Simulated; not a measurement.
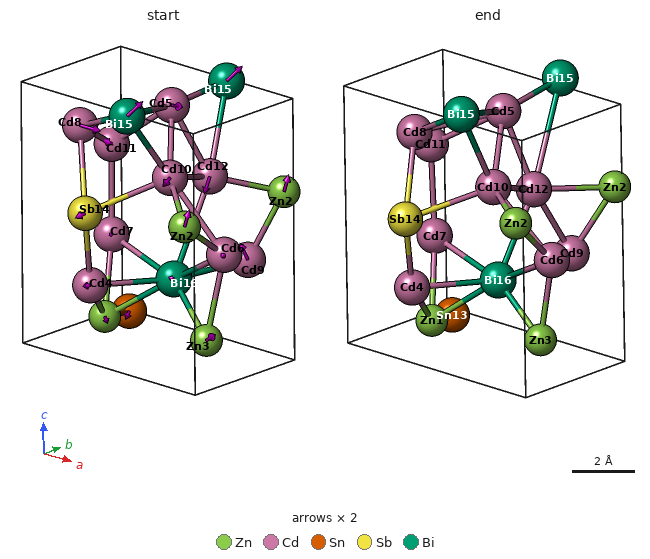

The structure of crystalline Zn3Cd9SnBi2Sb (a generated structure, set up in P1) (coarse preliminary run) before (left) and after (right) a relaxation, at one scale. The purple arrows give the displacements (the part carried along by the change of the cell is left out), magnified 2 times.

Style: ball-and-stick. Shown: the cell of the calculation, slightly off an axis.

Case: elements placed on the bcc lattice with like neighbours, relaxed further on a centred mesh.

Method: DFT r2SCAN, scalar-relativistic, plane waves, PAW. Settings: plane-wave cutoff 500 eV; k-point mesh 3 × 3 × 3; occupations gaussian; smearing width 0.1 eV; no spin polarisation; cell and atoms relaxed; force threshold 0.04 eV/Å; at most 25 steps.

**Describe what moved and what it gained.**

The atom that moves furthest relative to the cell is Cd8 (0.41 Å along +a). By element the largest moves are Cd 0.41 Å, Bi 0.37 Å, Zn 0.31 Å, Sb 0.20 Å, Sn 0.17 Å. Cell: a 6.486 → 6.706 Å (+3.4 %), b 6.961 → 6.931 Å (−0.4 %), c 8.726 → 8.563 Å (−1.9 %), α 90.8° → 90.1°, β 100.3° → 101.3°, γ 90.1° → 90.3°. Volume +0.7 %. Among the contacts that change: Cd9–Cd12 3.567 → 3.000 Å, Zn2–Sn13 3.360 → 2.821 Å, Cd12–Bi15 3.438 → 3.974 Å, Cd12–Bi16 3.561 → 3.197 Å. Among the angles between lasting bonds that change: Zn2–Cd12–Cd5 134.1° → 113.9°, Cd9–Bi15–Cd10 136.1° → 151.7°, Zn2–Cd12–Bi16 97.9° → 113.1°. The space group stays P1 (No. 1). The energy falls by 0.260 eV per cell of the calculation in 8 accepted moves (9 points after the start). Largest force component: 0.27 eV/Å at the start, 0.016 eV/Å at the end. The pressure goes from 0.26 to 0.00 GPa. At 1 point the geometry stayed and the basis and grid were re-selected for the new cell (energy shift of 2.1 meV per cell of the calculation at most each time). Cost: 3.3 min on 4 threads of AMD EPYC 9R45 96-Core Processor (Zen 5), on a shared host, peak memory 3 GiB.
